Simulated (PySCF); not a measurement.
**Excited-state calculation of C6H12**

- system: C6H12 (2-methyl-1-pentene), SMILES C=C(C)CCC
- method: TDDFT PBE0/6-311+G(2d,p), vertical, gas phase, core orbitals frozen in the response (PySCF 2.14.0)

The geometry comes from this level: GFN2-xTB. It belongs to a series of runs on one base structure; here: PBE0/6-311+G(2d,p); 25 states; damp 0.1.

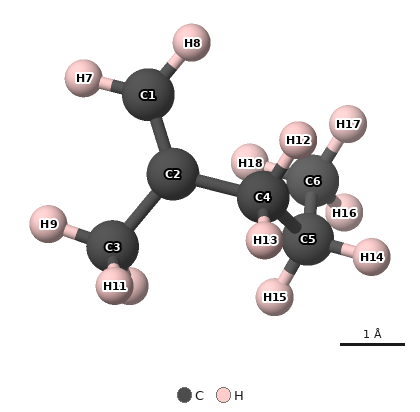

*The structure as given in the input (ball-and-stick view, seen at a tilt; atoms are numbered from 1 in the order of the input).*

## The input
```
{"job": {"kind": "uv", "xc": "PBE0", "basis": "6-311+G(2d,p)", "nstates": 25, "ntriplets": 2, "tda": false, "scf": {"damp": 0.1}}, "charge": 0, "multiplicity": 1}
C     -1.069159     1.571588     0.716954
C     -0.948170     0.297582     0.380191
C     -1.898526    -0.367156    -0.569227
C      0.149555    -0.571288     0.929963
C      1.200579    -0.943964    -0.123544
C      1.916406     0.282471    -0.674220
H     -1.855045     2.193374     0.321347
H     -0.389094     2.047514     1.403275
H     -2.696368     0.310969    -0.859560
H     -1.377463    -0.690822    -1.469292
H     -2.339049    -1.249827    -0.106856
H      0.647301    -0.051389     1.750656
H     -0.288879    -1.491192     1.326805
H      1.930321    -1.614465     0.335879
H      0.725050    -1.487822    -0.941816
H      2.649910    -0.006961    -1.423537
H      2.430552     0.813863     0.123849
H      1.203321     0.963842    -1.132525
```

The first line tells a small driver script what to run in PySCF; the rest is the geometry in Å.

Hardware: 1 CPU thread, shared host.

Launch command:
```bash
OMP_NUM_THREADS=1 python <driver script> task.json out
```

## Output
```
damping 0.10 in the first 6 cycles
final grid: 131712 points
cycle   1  E = -235.5612688365  dE =  4.465e-01  |g| = 4.489e-01  |ddm| = 3.550e+00
cycle   2  E = -235.5751135746  dE = -1.384e-02  |g| = 4.011e-01  |ddm| = 9.484e-01
cycle   3  E = -235.5818481046  dE = -6.735e-03  |g| = 3.719e-01  |ddm| = 9.415e-01
cycle   4  E = -235.5855159528  dE = -3.668e-03  |g| = 3.478e-01  |ddm| = 8.890e-01
cycle   5  E = -235.5884395601  dE = -2.924e-03  |g| = 3.344e-01  |ddm| = 8.892e-01
cycle   6  E = -235.5736412826  dE =  1.480e-02  |g| = 4.070e-01  |ddm| = 1.011e+00
cycle   7  E = -235.5480838099  dE =  2.556e-02  |g| = 5.192e-01  |ddm| = 1.227e+00
cycle   8  E = -235.6161255913  dE = -6.804e-02  |g| = 6.880e-02  |ddm| = 6.470e-01
cycle   9  E = -235.6172893198  dE = -1.164e-03  |g| = 7.659e-03  |ddm| = 7.043e-02
cycle  10  E = -235.6173026324  dE = -1.331e-05  |g| = 3.032e-03  |ddm| = 1.201e-02
cycle  11  E = -235.6173048837  dE = -2.251e-06  |g| = 2.558e-04  |ddm| = 3.346e-03
cycle  12  E = -235.6173048990  dE = -1.534e-08  |g| = 1.111e-04  |ddm| = 6.058e-04
cycle  13  E = -235.6173049020  dE = -3.047e-09  |g| = 2.336e-05  |ddm| = 2.090e-04
cycle  14  E = -235.6173049022  dE = -1.242e-10  |g| = 4.904e-06  |ddm| = 3.005e-05
converged SCF energy = -235.6173049022

Static polarisability (au): isotropic 73.236, principal 63.469 73.523 82.717

Singlet excitations
state   eV       nm        f      main configurations
  1   6.3317    195.8   0.04084   H->L 0.59, H->L+1 0.35
  2   6.6346    186.9   0.16372   H->L+1 0.58, H->L 0.34
  3   6.9536    178.3   0.01550   H->L+3 0.91
  4   7.0098    176.9   0.00905   H->L+2 0.87
  5   7.4800    165.8   0.06417   H->L+4 0.58, H->L+5 0.17, H->L+6 0.13
  6   7.6137    162.8   0.01790   H->L+5 0.64, H->L+4 0.17, H->L+7 0.13
  7   7.6434    162.2   0.01663   H->L+6 0.72, H->L+7 0.10, H->L+5 0.09
  8   7.7349    160.3   0.02239   H->L+7 0.68, H->L+4 0.12, H->L+6 0.10
  9   7.7626    159.7   0.00636   H-1->L 0.74, H-1->L+1 0.12
 10   8.0363    154.3   0.00578   H->L+8 0.93
 11   8.2419    150.4   0.00551   H-2->L 0.87
 12   8.3010    149.4   0.01162   H-1->L+1 0.76, H-1->L 0.15
 13   8.3536    148.4   0.00715   H->L+10 0.55, H->L+9 0.38
 14   8.4570    146.6   0.04288   H->L+9 0.48, H->L+10 0.31
 15   8.6176    143.9   0.00693   H->L+11 0.77, H->L+10 0.08
 16   8.6441    143.4   0.01202   H-2->L+1 0.66
 17   8.6853    142.8   0.01927   H-3->L 0.80
 18   8.7608    141.5   0.02636   H-4->L 0.47, H-3->L 0.12, H-2->L+1 0.11
 19   8.8224    140.5   0.04892   H->L+12 0.73
 20   8.8874    139.5   0.03485   H-1->L+2 0.56, H-4->L+1 0.15
 21   8.8979    139.3   0.01915   H-1->L+3 0.82, H-1->L+2 0.13
 22   8.9386    138.7   0.01211   H-3->L+1 0.68, H->L+13 0.15, H->L+12 0.08
 23   8.9743    138.2   0.03171   H->L+13 0.66, H-3->L+1 0.21
 24   9.0991    136.3   0.01651   H-1->L+4 0.61, H-5->L 0.12
 25   9.1773    135.1   0.00858   H-5->L 0.30, H-2->L+2 0.18, H-4->L 0.16

Triplet excitations (Tamm-Dancoff, eV): 4.3568 6.2720
```

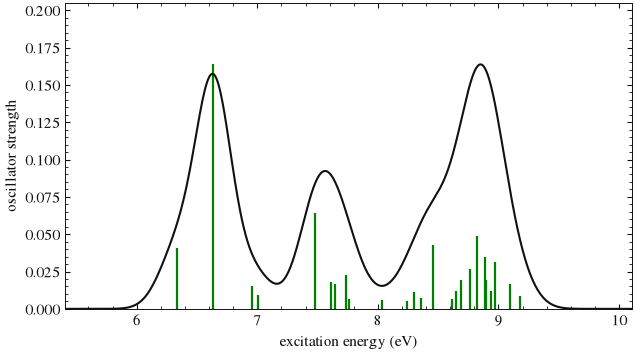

*Computed excitations as sticks (degenerate states added up, dark ones marked on the axis), with a Gaussian envelope of 0.35 eV full width at half maximum, scaled to the tallest.*

Of the 25 states the lowest lies at 6.33 eV (f = 0.041); the strongest line is at 6.63 eV, or 187 nm (f = 0.164).

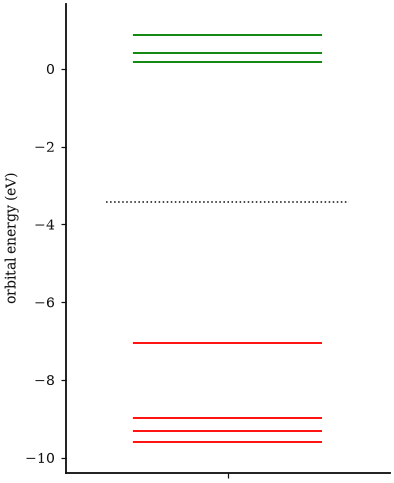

*Orbital energies near the frontier; the dotted line parts filled from empty levels, and levels within 0.02 eV of each other stand side by side.*

Highest filled −7.05 eV, lowest empty 0.17 eV, 7.22 eV apart.

## Results in brief

| quantity | value |
| --- | --- |
| outcome | converged |
| total energy | −235.617305 hartree |
| HOMO | −7.05 eV |
| LUMO | 0.17 eV |
| dipole moment | 0.57 D |
| mean polarisability | 73.24 a.u. |
| lowest singlet excitation | 6.33 eV |
| wall time | 69 s |
| peak memory | 0.96 GiB |

## Notes

Settings chosen away from the usual ones: PBE0/6-311+G(2d,p); 25 states; damp 0.1.

Hardware used: one thread of Arm Neoverse V1. The machine was shared with other jobs.
